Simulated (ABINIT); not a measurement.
# Optical-spectrum calculation of SbSe$_{2}$ (part 1 of 2)

System: SbSe$_{2}$ (Fm-3m, 3 atoms in the cell).
Method: Kohn-Sham DFT of a periodic cell, LDA, PseudoDojo NC SR LDA v0.4.1 standard, no spin polarisation (ABINIT 10.8.3).

The structure was built on a prototype by a generator; it need not be a known phase. The geometry was changed: volume scaled by 0.96.

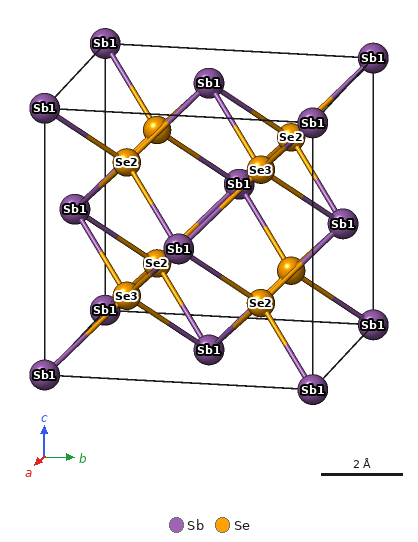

**Figure 1.** The input geometry (ball-and-stick view of the cell 4 times as large as that of the calculation, set on its symmetry axes, seen slightly off an axis; atoms are numbered from 1 in the order of the input). An atom can appear more than once, as a periodic image. Near neighbours in the periodic cell (some may lie outside the picture): Sb has 8 Se at 2.95 Å; Se has 4 Sb at 2.95 Å.

### The input
```
# Datasets
ndtset 3

# Pseudopotentials
pp_dirpath "./"
pseudos "Sb.upf, Se.upf"

# Structure
acell 4.8220244187 4.8220244187 4.8220244187 Angstrom
rprim
     0.0000000000     0.7071067812     0.7071067812
     0.7071067812     0.0000000000     0.7071067812
     0.7071067812     0.7071067812     0.0000000000
ntypat 2
znucl 51 34
natom 3
typat 1 2 2
chkprim 0
chksymtnons 0
tolsym 1.0e-6
xred
            0.0            0.0            0.0
            1/4            1/4            1/4
            3/4            3/4            3/4

# Plane-wave basis
ecut 40.0

# k points
ngkpt 6 6 6
nshiftk 4
shiftk
     0.5000000000     0.5000000000     0.5000000000
     0.5000000000     0.0000000000     0.0000000000
     0.0000000000     0.5000000000     0.0000000000
     0.0000000000     0.0000000000     0.5000000000
istwfk *1

# Exchange and correlation
ixc 7

# Bands and occupations
occopt 3
tsmear 0.00183747

# SCF cycle
nstep 80

# Output
iomode 3
prteig 0
prtebands 0

# Dataset 1: ground state
nband1 29
tolvrs1 1.0e-12
prtden1 1
prtwf1 0
kptopt1 1

# Dataset 2: empty bands at fixed density
iscf2 -3
getden2 1
nband2 36
nbdbuf2 4
tolwfr2 1.0e-12
nstep2 120
prtden2 0
kptopt2 1

# Dataset 3: wave functions and velocity matrix elements in the full zone
optdriver3 8
wfk_task3 "wfk_optics_fullbz"
getwfk3 2
nband3 32
kptopt3 1
prtevk3 1
inclvkb3 2
```

### File optic.abi
```
&FILES
 ddkfile_1 = 'runo_DS3_1_EVK.nc',
 ddkfile_2 = 'runo_DS3_2_EVK.nc',
 ddkfile_3 = 'runo_DS3_3_EVK.nc',
 wfkfile = 'runo_DS3_WFK.nc'
/
&PARAMETERS
 broadening = 0.007350,
 domega = 0.002,
 maxomega = 0.8,
 scissor = 0.000000,
 tolerance = 0.002
/
&COMPUTATIONS
 num_lin_comp = 1,
 lin_comp = 11,
 num_nonlin_comp = 0
/
```

Machine: 1 thread of Intel Xeon (Granite Rapids), 32 GiB of memory available, shared host.

Launch command:
```bash
abinit run.abi > log 2>&1
optic optic.abi > optic.log 2>&1
```

### Log
```
.Version 10.8.3 of ABINIT
 DATASET    1 : space group Fm -3 m (#225); Bravais cF (face-center cubic)
================================================================================
 Values of the parameters that define the memory need for DATASET  1.
     intxc =       0    ionmov =       0      iscf =       7    lmnmax =       6
     lnmax =       6     mgfft =      54  mpssoang =       3    mqgrid =    3001
     natom =       3  nloc_mem =       1    nspden =       1   nspinor =       1
    nsppol =       1      nsym =      48    n1xccc =    2501    ntypat =       2
    occopt =       3   xclevel =       1
       mpw =        6500          nfft =      157464          nkpt =          28
================================================================================
================================================================================

 DATASET    2 : space group Fm -3 m (#225); Bravais cF (face-center cubic)
================================================================================
 Values of the parameters that define the memory need for DATASET  2.
     intxc =       0    ionmov =       0      iscf =      -3    lmnmax =       6
     lnmax =       6     mgfft =      54  mpssoang =       3    mqgrid =    3001
     natom =       3  nloc_mem =       1    nspden =       1   nspinor =       1
    nsppol =       1      nsym =      48    n1xccc =    2501    ntypat =       2
    occopt =       3   xclevel =       1
       mpw =        6500          nfft =      157464          nkpt =          28
================================================================================
================================================================================

 DATASET    3 : space group Fm -3 m (#225); Bravais cF (face-center cubic)
================================================================================
 Values of the parameters that define the memory need for DATASET  3.
     intxc =       0    ionmov =       0      iscf =       7    lmnmax =       6
     lnmax =       6     mgfft =      54  mpssoang =       3    mqgrid =    3001
     natom =       3  nloc_mem =       1    nspden =       1   nspinor =       1
    nsppol =       1      nsym =      48    n1xccc =    2501    ntypat =       2
    occopt =       3   xclevel =       1
       mpw =        6500          nfft =      157464          nkpt =          28
================================================================================
================================================================================

--------------------------------------------------------------------------------
------------- Echo of variables that govern the present computation ------------
--------------------------------------------------------------------------------
 -outvars: echo values of preprocessed input variables --------
            acell      9.1123055238E+00  9.1123055238E+00  9.1123055238E+00 Bohr
              amu      1.21753000E+02  7.89600000E+01
          chkprim           0
      chksymtnons           0
             ecut      4.00000000E+01 Hartree
           getden1          0
           getden2          1
           getden3          0
           getwfk1          0
           getwfk2          0
           getwfk3          2
             iscf1          7
             iscf2         -3
             iscf3          7
              ixc           7
           jdtset        1    2    3
         kptrlatt        6   -6    6     -6    6    6     -6   -6    6
          kptrlen      7.73204763E+01
            natom           3
            nband1         29
            nband2         36
            nband3         32
           nbdbuf1          0
           nbdbuf2          4
           nbdbuf3          0
           ndtset           3
            ngfft          54      54      54
             nkpt          28
            nstep1         80
            nstep2        120
            nstep3         80
             nsym          48
           ntypat           2
           occopt           3
        optdriver1          0
        optdriver2          0
        optdriver3          8
           prtden1          1
           prtden2          0
           prtden3          1
        prtebands           0
           prteig           0
           prtevk1          0
           prtevk2          0
           prtevk3          1
            prtwf1          0
            prtwf2          1
            prtwf3          1
            rprim      0.0000000000E+00  7.0710678120E-01  7.0710678120E-01
                       7.0710678120E-01  0.0000000000E+00  7.0710678120E-01
                       7.0710678120E-01  7.0710678120E-01  0.0000000000E+00
           shiftk      5.00000000E-01  5.00000000E-01  5.00000000E-01
          spgroup         225
           tolsym      1.00000000E-06
           tolvrs1     1.00000000E-12
           tolvrs2     0.00000000E+00
           tolvrs3     0.00000000E+00
           tolwfr1     0.00000000E+00
           tolwfr2     1.00000000E-12
           tolwfr3     0.00000000E+00
           tsmear      1.83747000E-03 Hartree
            typat      1  2  2
         wfk_task1          0
         wfk_task2          0
         wfk_task3          7
           xangst      0.0000000000E+00  0.0000000000E+00  0.0000000000E+00
                       1.7048430828E+00  1.7048430828E+00  1.7048430828E+00
                       5.1145292484E+00  5.1145292484E+00  5.1145292484E+00
            xcart      0.0000000000E+00  0.0000000000E+00  0.0000000000E+00
                       3.2216865141E+00  3.2216865141E+00  3.2216865141E+00
                       9.6650595423E+00  9.6650595423E+00  9.6650595423E+00
             xred      0.0000000000E+00  0.0000000000E+00  0.0000000000E+00
                       2.5000000000E-01  2.5000000000E-01  2.5000000000E-01
                       7.5000000000E-01  7.5000000000E-01  7.5000000000E-01
            znucl       51.00000   34.00000

================================================================================

 chkinp: Checking input parameters for consistency, jdtset=   1.

 chkinp: Checking input parameters for consistency, jdtset=   2.

 chkinp: Checking input parameters for consistency, jdtset=   3.

================================================================================
== DATASET  1 ==================================================================

--- !DatasetInfo
iteration_state: {dtset: 1, }
dimensions: {natom: 3, nkpt: 28, mband: 29, nsppol: 1, nspinor: 1, nspden: 1, mpw: 6500, }
cutoff_energies: {ecut:  40.0, pawecutdg:  -1.0, }
electrons: {nelect:   4.70000000E+01, charge:   0.00000000E+00, occopt:   3.00000000E+00, tsmear:   1.83747000E-03, }
meta: {optdriver: 0, ionmov: 0, optcell: 0, iscf: 7, paral_kgb: 0, }
...

 Exchange-correlation functional for the present dataset will be:
  LDA: Perdew-Wang 92 LSD fit to Ceperley-Alder data - ixc=7
  J.P.Perdew and Y.Wang, PRB 45, 13244 (1992)

 Real(R)+Recip(G) space primitive vectors, cartesian coordinates (Bohr,Bohr^-1):
 R(1)=  0.0000000  6.4433730  6.4433730  G(1)= -0.0775991  0.0775991  0.0775991
 R(2)=  6.4433730  0.0000000  6.4433730  G(2)=  0.0775991 -0.0775991  0.0775991
 R(3)=  6.4433730  6.4433730  0.0000000  G(3)=  0.0775991  0.0775991 -0.0775991
 Unit cell volume ucvol=  5.3501976E+02 bohr^3
 Angles (23,13,12)=  6.00000000E+01  6.00000000E+01  6.00000000E+01 degrees

 getcut: wavevector=  0.0000  0.0000  0.0000  ngfft=  54  54  54
         ecut(hartree)=     40.000   => boxcut(ratio)=   2.08218

--- Pseudopotential description ------------------------------------------------
- pspini: atom type   1  psp file is ./Sb.upf
  51.00000  15.00000  180309                  znucl, zion, pspdat
12 -1012 2 -1 1416                            pspcod,pspxc,lmax,lloc,mmax
     nproj     2     2     2

- pspini: atom type   2  psp file is ./Se.upf
  34.00000  16.00000  180309                  znucl, zion, pspdat
12 -1012 2 -1 1198                            pspcod,pspxc,lmax,lloc,mmax
     nproj     2     2     2

   3.91578481E+03                                ecore*ucvol(ha*bohr**3)
--------------------------------------------------------------------------------

================================================================================

--- !BeginCycle
iteration_state: {dtset: 1, }
solver: {iscf: 7, nstep: 80, nline: 4, wfoptalg: 0, }
tolerances: {tolvrs: 1.00E-12, }
...

     iter   Etot(hartree)      deltaE(h)  residm     vres2
 ETOT  1  -331.26764318025    -3.313E+02 1.180E+00 9.630E+01
 ETOT  2  -333.08660184185    -1.819E+00 3.373E-02 9.501E+00
 ETOT  3  -333.08891110115    -2.309E-03 1.514E-02 1.590E-01
 ETOT  4  -333.08892494694    -1.385E-05 2.307E-03 3.272E-02
 ETOT  5  -333.08892617100    -1.224E-06 2.068E-03 1.192E-02
 ETOT  6  -333.08892747755    -1.307E-06 1.640E-03 3.482E-04
 ETOT  7  -333.08892750299    -2.544E-08 9.700E-04 7.946E-06
 ETOT  8  -333.08892750344    -4.588E-10 1.105E-03 8.072E-07
 ETOT  9  -333.08892750358    -1.393E-10 4.709E-04 1.900E-08
 ETOT 10  -333.08892750356     2.166E-11 5.358E-04 2.444E-11
 ETOT 11  -333.08892750360    -3.928E-11 1.976E-04 1.249E-12
 ETOT 12  -333.08892750357     3.189E-11 2.226E-04 4.547E-14

 At SCF step   12       vres2   =  4.55E-14 < tolvrs=  1.00E-12 =>converged.

 Cartesian components of stress tensor (hartree/bohr^3)
  sigma(1 1)=  7.00874708E-05  sigma(3 2)=  0.00000000E+00
  sigma(2 2)=  7.00874708E-05  sigma(3 1)=  0.00000000E+00
  sigma(3 3)=  7.00874708E-05  sigma(2 1)=  0.00000000E+00
```

Timing: the ABINIT run behind this (3 atoms in its input) needed 9.4 min (wall time) on one thread of Intel Xeon 6975P-C (Granite Rapids). The machine was shared, so the time is rough.
